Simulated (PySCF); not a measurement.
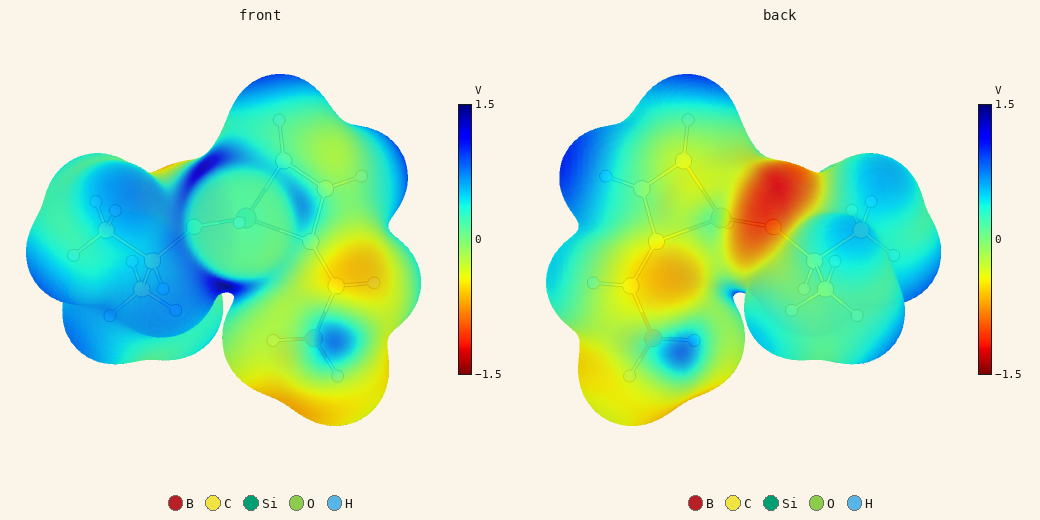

Figure 1: C7H13BOSi. The electrostatic potential painted on the density surface at 0.002 e/bohr³, seen from the front and from behind; red is negative and blue positive.

Geometry: GFN2-xTB.

These are results of PySCF, PBE0/pcSseg-1, SCF density, gas phase, non-relativistic, not measurements.

```xyz
23

B    -2.0806    2.0956    1.3752
C    -2.8287    0.9550    0.6915
C    -2.2451   -0.2213    0.3853
C    -2.7887   -1.4001   -0.2713
C    -1.7308   -2.2223   -0.4058
Si   -0.5337   -1.0674    0.4958
O     0.6800   -0.6064   -0.4546
C     1.8503    0.1321   -0.1791
C     3.0463   -0.8127   -0.2295
C     1.9645    1.2502   -1.2087
H    -0.9423    1.9629    1.6291
H    -2.6251    3.0963    1.6491
H    -3.8793    1.0603    0.4244
H    -3.8134   -1.5485   -0.5782
H    -1.7265   -3.1954   -0.8680
H    -0.0963   -1.4406    1.8409
H     1.7759    0.5678    0.8256
H     3.9652   -0.2698   -0.0269
H     2.9267   -1.5999    0.5106
H     3.1110   -1.2700   -1.2133
H     1.0932    1.8973   -1.1473
H     2.8590    1.8394   -1.0272
H     2.0138    0.8245   -2.2078
```

Q: Where is the surface potential most negative and most positive?

A: The most negative region (about −1.1 V) lies over O7, the most positive (about +1.2 V) over Si6. O7 is a likely acceptor of a hydrogen bond.

Q: How polar is the molecule by this calculation?

A: Its dipole moment is 2.01 D.

The PBE0/pcSseg-1 NMR shielding run behind this (23 atoms in its input) needed 63 s of wall time on one thread of AMD EPYC 7B13, with a peak memory of 1.1 GiB. The host was shared with other jobs, which can slow a run.
